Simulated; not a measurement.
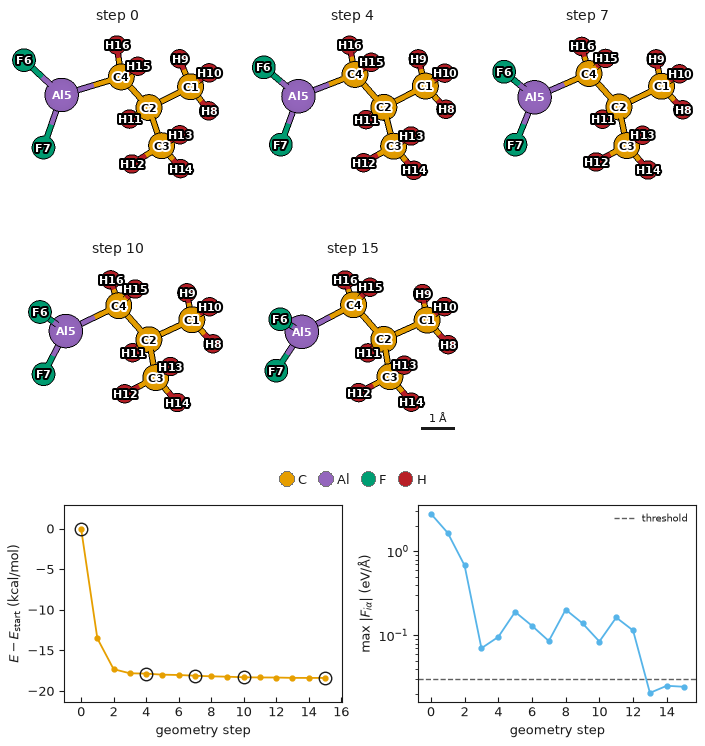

Frames of a relaxation of C4H9AlF2 (coarse preliminary run), marked on the history of the run. The picture is a ball-and-stick view, seen from a free direction.

The start comes from a force field.

All numbers below come from RKS PBE-D4/def2-SVP.

Input
```yaml
crystal:
  periodic: [false, false, false]
  atoms:
    - {symbol: C, position_ang: [0.135100, -1.974200, 0.159700]}
    - {symbol: C, position_ang: [0.342500, -0.421600, 0.092400]}
    - {symbol: C, position_ang: [0.803900, -0.022700, -1.322000]}
    - {symbol: C, position_ang: [-0.854700, 0.363900, 0.480900]}
    - {symbol: Al, position_ang: [-0.606200, 2.286800, 0.881800]}
    - {symbol: F, position_ang: [-1.982100, 3.359400, 1.401300]}
    - {symbol: F, position_ang: [1.081500, 2.979300, 0.796200]}
    - {symbol: H, position_ang: [1.049100, -2.471100, -0.120500]}
    - {symbol: H, position_ang: [-0.211800, -2.213400, 1.215700]}
    - {symbol: H, position_ang: [-0.717000, -2.213200, -0.538900]}
    - {symbol: H, position_ang: [1.139200, -0.186900, 0.848800]}
    - {symbol: H, position_ang: [1.111300, 1.062900, -1.328500]}
    - {symbol: H, position_ang: [0.007100, -0.207700, -2.086400]}
    - {symbol: H, position_ang: [1.726800, -0.585000, -1.550600]}
    - {symbol: H, position_ang: [-1.692400, 0.263700, -0.316700]}
    - {symbol: H, position_ang: [-1.355300, -0.042900, 1.431100]}
basis:
  gaussian: {orbitals: def2-SVP}
hamiltonian: {xc: pbe, dispersion: d4}
relax: {f_tol: 0.03, max_steps: 200}
```

Run as
```bash
dft run in.yaml --threads 4 --pin off --events-out ev --progress --plain --max-ram 11315MiB
```

What happens along the run?

Answer. F6 moves most after the best rigid fit: 1.25 Å. By element the largest moves are F 1.25 Å, H 0.54 Å, C 0.29 Å, Al 0.22 Å. Near-neighbour distances that change, for instance: Al5–F7 1.826 → 1.678 Å, Al5–F6 1.820 → 1.677 Å, C2–C4 1.484 → 1.547 Å, C4–H15 1.161 → 1.114 Å. Bond angles that change, for instance: C2–C4–Al5 117.8° → 110.1°, Al5–C4–H16 103.4° → 110.9°, H8–C1–H9 113.8° → 107.8°. Among other motions, groups turn about C4–Al5 by about 40°. After 15 geometry steps the energy has fallen by 18.4 kcal/mol. Largest force component: 2.8 eV/Å at the start, 0.025 eV/Å at the end. The run took 26 s on 4 threads of Intel Xeon Platinum 8488C, with other jobs on the host. From step 0 to 4: F6 moves most (0.28 Å), energy −17.9 kcal/mol. From step 4 to 7: F6 moves most (0.34 Å), energy −0.26 kcal/mol. From step 7 to 10: F6 moves most (0.36 Å), energy −0.19 kcal/mol. From step 10 to 15: F6 moves most (0.31 Å), energy −0.08 kcal/mol.
